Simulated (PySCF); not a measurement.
**Spin–spin coupling calculation, with input and output: C$_{6}$H$_{8}$O$_{2}$Si**

System: C$_{6}$H$_{8}$O$_{2}$Si.
Method: PBE0/IGLO-II indirect spin-spin coupling, non-relativistic, gas phase (PySCF 2.14.0).

The geometry comes from this level: GFN2-xTB. It belongs to a series of runs on one base structure; here: PBE0/IGLO-II; guess sap; aux def2-universal-jkfit. Figures and captions count atoms from 1; the log counts them from 0 in places.

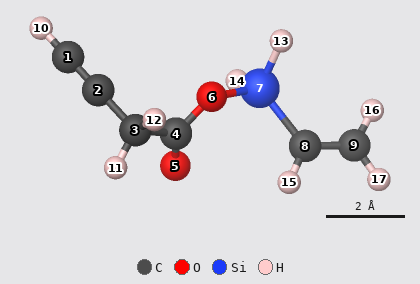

Figure 1. The structure (ball-and-stick view, seen at a tilt; atoms are numbered from 1 in the order of the input). Bond lengths as drawn: C–C 1.20 to 1.52 Å, C–H 1.05 to 1.09 Å, C–O 1.20 to 1.32 Å, C–Si 1.88 Å, H–Si 1.46 Å and O–Si 1.67 Å.

Input file
```
{"job": {"kind": "j", "xc": "PBE0", "basis": "IGLO-II", "scf": {"guess": "sap", "aux": "def2-universal-jkfit"}}, "charge": 0, "multiplicity": 1}
C      3.967779     1.212175    -0.552989
C      3.178964     0.313100    -0.579787
C      2.199647    -0.755548    -0.585957
C      0.980056    -0.276541     0.184727
O      0.755987    -0.556606     1.330795
O      0.197190     0.501149    -0.538930
Si    -1.181380     1.245013     0.044022
C     -2.462888    -0.062463     0.478288
C     -3.767691     0.154829     0.554444
H      4.675029     1.986374    -0.543527
H      2.613545    -1.639522    -0.096328
H      1.914581    -0.985220    -1.614927
H     -1.494161     2.011243    -1.156542
H     -0.824332     2.068601     1.195771
H     -2.097567    -1.059711     0.700399
H     -4.191581     1.124867     0.350546
H     -4.470177    -0.620249     0.820087
```

The first line tells a small driver script what to run in PySCF; the rest is the geometry in Å.

Hardware: 1 CPU thread, shared host.

Launch command:
```bash
OMP_NUM_THREADS=1 python <driver script> task.json out
```

What the program printed
```
final grid: 144568 points
cycle   1  E = -662.0584158625  dE =  8.059e+00  |g| = 5.596e+00  |ddm| = 3.074e+01
cycle   2  E = -622.9735071926  dE =  3.908e+01  |g| = 1.269e+01  |ddm| = 3.305e+01
cycle   3  E = -665.9342936731  dE = -4.296e+01  |g| = 4.000e+00  |ddm| = 1.261e+01
cycle   4  E = -647.0082316117  dE =  1.893e+01  |g| = 6.167e+00  |ddm| = 1.226e+01
cycle   5  E = -672.5852207299  dE = -2.558e+01  |g| = 1.147e+00  |ddm| = 1.198e+01
cycle   6  E = -672.5998007974  dE = -1.458e-02  |g| = 1.074e+00  |ddm| = 1.176e+00
cycle   7  E = -672.8506873339  dE = -2.509e-01  |g| = 2.389e-01  |ddm| = 6.635e-01
cycle   8  E = -672.8603262803  dE = -9.639e-03  |g| = 1.445e-01  |ddm| = 2.185e-01
cycle   9  E = -672.8643055472  dE = -3.979e-03  |g| = 4.735e-02  |ddm| = 1.057e-01
cycle  10  E = -672.8647360320  dE = -4.305e-04  |g| = 1.834e-02  |ddm| = 3.874e-02
cycle  11  E = -672.8648168610  dE = -8.083e-05  |g| = 6.111e-03  |ddm| = 1.420e-02
cycle  12  E = -672.8648225698  dE = -5.709e-06  |g| = 4.008e-03  |ddm| = 6.423e-03
cycle  13  E = -672.8648264589  dE = -3.889e-06  |g| = 4.376e-04  |ddm| = 3.033e-03
cycle  14  E = -672.8648265034  dE = -4.450e-08  |g| = 8.341e-05  |ddm| = 4.106e-04
cycle  15  E = -672.8648265044  dE = -9.516e-10  |g| = 5.331e-05  |ddm| = 1.033e-04
cycle  16  E = -672.8648265049  dE = -5.043e-10  |g| = 2.865e-05  |ddm| = 4.303e-05
converged SCF energy = -672.8648265049

Indirect spin-spin couplings (Hz)
  i      j    bonds     total        FC       PSO       DSO        SD
  0 C    9 H    1    242.353   243.347    -1.480     0.487         -
  0 C   10 H    3      4.277     4.023     0.677    -0.423         -
  0 C   11 H    3      4.437     4.171     0.685    -0.419         -
  1 C    6 Si   4      0.322     0.332    -0.033     0.023    -0.000
  1 C    9 H    2     48.284    43.659     5.811    -1.186         -
  1 C   10 H    2    -13.653   -13.587    -0.008    -0.058         -
  1 C   11 H    2    -14.677   -14.613    -0.020    -0.043         -
  1 C   13 H    5      0.209     0.209     0.024    -0.023         -
  2 C    6 Si   3     -2.438    -2.273    -0.105     0.054    -0.113
  2 C    9 H    3      3.937     3.895     0.509    -0.466         -
  2 C   10 H    1    130.654   129.278     0.402     0.975         -
  2 C   11 H    1    126.448   124.981     0.471     0.997         -
  2 C   13 H    4      0.316     0.344     0.189    -0.217         -
  3 C    6 Si   2      3.787     3.751     0.026     0.020    -0.011
  3 C    9 H    4     -2.866    -2.859     0.161    -0.168         -
  3 C   10 H    2     -7.233    -7.051    -0.376     0.194         -
  3 C   11 H    2     -9.225    -9.231    -0.209     0.215         -
  3 C   12 H    3      5.486     5.562     0.358    -0.434         -
  3 C   13 H    3      0.341     0.493    -0.132    -0.020         -
  4 O    6 Si   3      1.796     1.423     0.240     0.002     0.130
  4 O   10 H    3     -0.284    -0.659     0.384    -0.008         -
  4 O   11 H    3     -1.628    -1.897    -0.011     0.280         -
  4 O   13 H    4     -0.323    -0.375     0.134    -0.082         -
  4 O   14 H    5     -0.472    -0.369     0.087    -0.190         -
  5 O    6 Si   1    -27.128   -24.002    -4.094     0.071     0.897
  5 O   10 H    3     -4.932    -5.028    -0.121     0.217         -
  5 O   11 H    3     -0.262    -0.327     0.217    -0.152         -
  5 O   12 H    2    -16.546   -16.570     0.079    -0.055         -
  5 O   13 H    2     -2.135    -2.150    -0.089     0.104         -
  5 O   14 H    3      0.057     0.071     0.047    -0.062         -
  5 O   16 H    4     -0.348    -0.368    -0.110     0.131         -
  6 Si   7 C    1    -72.212   -72.839     1.960    -0.115    -1.217
  6 Si   8 C    2     -4.093    -3.795    -0.255     0.016    -0.059
  6 Si  10 H    4     -1.514    -1.483    -0.246     0.250    -0.035
  6 Si  12 H    1   -208.185  -208.753     1.208    -0.360    -0.280
  6 Si  13 H    1   -211.311  -211.914     1.296    -0.369    -0.325
  6 Si  14 H    2     -4.572    -4.681     0.066     0.089    -0.046
  6 Si  15 H    3    -12.738   -12.671     0.000    -0.055    -0.011
  6 Si  16 H    3    -22.002   -22.014    -0.265     0.266     0.011
  7 C   12 H    2      8.014     8.191     0.038    -0.215         -
  7 C   13 H    2      8.517     8.640     0.039    -0.162         -
  7 C   14 H    1    139.678   138.972    -0.200     0.906         -
  7 C   15 H    2     -1.547     0.321    -1.387    -0.481         -
  7 C   16 H    2     -4.228    -2.366    -1.328    -0.533         -
  8 C   12 H    3      0.780     0.900    -0.023    -0.097         -
  8 C   13 H    3      1.466     1.564     0.083    -0.181         -
  8 C   14 H    2     -8.392    -6.373    -1.553    -0.466         -
  8 C   15 H    1    142.742   142.131    -0.002     0.612         -
  8 C   16 H    1    150.340   149.874    -0.110     0.576         -
  9 H   10 H    4     -4.341    -4.211     1.396    -1.526         -
  9 H   11 H    4     -4.519    -4.396     1.394    -1.517         -
 10 H   11 H    2    -14.655   -14.687     2.229    -2.197         -
 10 H   13 H    5     -0.178    -0.060     0.893    -1.011         -
 12 H   13 H    2     12.955    13.607     1.532    -2.184         -
 12 H   14 H    3      3.895     4.273     1.561    -1.938         -
 12 H   15 H    4     -0.963    -0.985    -0.522     0.544         -
 12 H   16 H    4     -1.582    -1.406     1.031    -1.207         -
 13 H   14 H    3      0.813     1.061     0.995    -1.243         -
 13 H   15 H    4     -1.378    -1.263     0.066    -0.181         -
 13 H   16 H    4     -1.463    -1.277     0.998    -1.184         -
 14 H   15 H    3     19.236    19.882     2.504    -3.150         -
 14 H   16 H    3     14.611    15.111    -0.025    -0.475         -
 15 H   16 H    2     -2.091    -2.123     3.464    -3.432         -
```

Summary

| quantity | value |
| --- | --- |
| outcome | converged |
| total energy | −672.864827 hartree |
| HOMO | −7.80 eV |
| LUMO | −0.65 eV |
| dipole moment | 1.78 D |
| wall time | 2.6 min |
| peak memory | 1.1 GiB |

Notes

Settings noted for this run: PBE0/IGLO-II; guess sap; aux def2-universal-jkfit.
